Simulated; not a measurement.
## Single-point calculation of C₃F₅

- system: C₃F₅, multiplicity 2
- method: CCSD(T)/def2-SVP, UHF

The geometry was optimised with r2SCAN/def2-SVP.

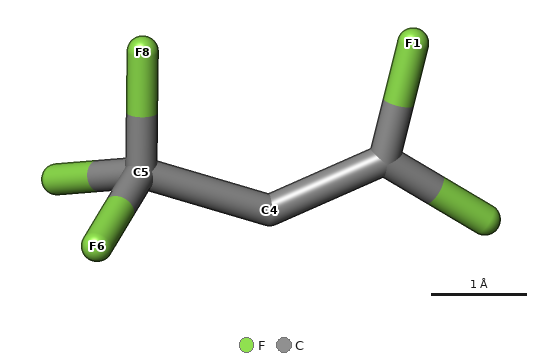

Figure 1. The structure (stick view, seen at a tilt; atoms are numbered from 1 in the order of the input).

The input:
```yaml
crystal:
  periodic: [false, false, false]
  atoms:
    - symbol: F
      position_ang: [2.160937, -0.277922, 0.532898]
    - symbol: C
      position_ang: [1.353035, -0.083238, -0.485186]
    - symbol: F
      position_ang: [2.026080, -0.027346, -1.606930]
    - symbol: C
      position_ang: [0.041615, 0.040263, -0.399388]
    - symbol: C
      position_ang: [-0.992013, 0.028951, 0.644930]
    - symbol: F
      position_ang: [-1.887056, -0.951580, 0.457221]
    - symbol: F
      position_ang: [-1.673381, 1.182752, 0.691769]
    - symbol: F
      position_ang: [-0.422116, -0.160789, 1.852145]
basis:
  gaussian:
    orbitals: def2-SVP
magnetization:
  spin_polarized: true
  initial_magnetization: 1
correlation:
  method: ccsd_t
  frozen_orbitals: {C: 1, F: 1}
scf:
  omitted_lower_state_checks: [cluster_reference, increment]
```

Hardware: 8 threads of Arm Neoverse V2, 24 GiB of memory available, shared host.

Run as:
```bash
dft run run.yaml --threads 8 --pin off --max-ram 17400MiB --events-out events.jsonl --progress --plain --runs-dir runs
```

Log:
```
Functional definition: HF
  name "HF"
  exchange = exact_x
  correlation = 0
these checks for a lower state are left out or cut short: cluster_reference, increment
1091 factors; integrals over basis functions are off by at most 1.3e-3 eV
mean field evaluation 1: about -16598.9469 eV, gradient 3.6e1 eV
mean field evaluation 2: about -16599.1296 eV, gradient 3.6e1 eV
mean field evaluation 4: about -16604.4633 eV, gradient 3.6e0 eV
mean field evaluation 8: about -16604.6282 eV, gradient 6.9e-1 eV
mean field evaluation 16: about -16604.7108 eV, gradient 4.0e-5 eV
mean field -16604.71077967 eV, -610.2118660757 hartree, gradient 2.3e-6 eV, S^2 0.935082; 0 other end points of the search recorded, 0 dependent functions left out
8 core orbitals not correlated: weight in the atoms' cores, before any rotation towards them, 1.000 or more for the frozen orbitals, at most 0.000 for the correlated occupied ones
reference -16604.71077967 eV, -610.2118660757 hartree; 24, 23 occupied and 80, 81 virtual orbitals, 1091 factors
second order -34.02339224 eV of doubles, -0.00000000 eV of singles
cycle   1  -33.88075584 eV  change    1.4e-1 eV  update   1.4e-1
cycle   2  -34.63965603 eV  change   -7.6e-1 eV  update   4.9e-2
cycle   3  -34.91508070 eV  change   -2.8e-1 eV  update   3.4e-2
cycle   4  -34.93759992 eV  change   -2.3e-2 eV  update   1.8e-2
cycle   5  -34.94064363 eV  change   -3.0e-3 eV  update   9.7e-3
cycle   6  -34.94896927 eV  change   -8.3e-3 eV  update   3.3e-3
cycle   7  -34.95157620 eV  change   -2.6e-3 eV  update   1.5e-3
cycle   8  -34.95179982 eV  change   -2.2e-4 eV  update   6.3e-4
cycle   9  -34.95206995 eV  change   -2.7e-4 eV  update   3.0e-4
cycle  10  -34.95212158 eV  change   -5.2e-5 eV  update   1.5e-4
cycle  11  -34.95215582 eV  change   -3.4e-5 eV  update   7.1e-5
cycle  12  -34.95220100 eV  change   -4.5e-5 eV  update   2.4e-5
cycle  13  -34.95222365 eV  change   -2.3e-5 eV  update   1.0e-5
perturbative correction -0.81856735 eV, -0.0300817953 hartree
Total energy: -16640.48157067 eV, -611.5264183986 hartree
Checks for a lower state left out: cluster_reference, increment
```

Summary:

- outcome: converged
- total energy: −611.526418 hartree
- SCF energy: −610.211866 hartree
- MP2 energy: −611.462203 hartree
- CCSD energy: −611.496337 hartree
- correlation energy: −1.314552 hartree
- (T) correction: −0.030082 hartree
- basis functions: 112
- T1 diagnostic: 0.023
- ⟨S²⟩: 0.935
- SCF solution under orbital rotations: stable
- wall time: 30 s (CPU time 3.9 min)
- peak memory: 1.7 GiB

⟨S²⟩ is 0.94 against 0.75 for a pure state: the solution is spin-contaminated.
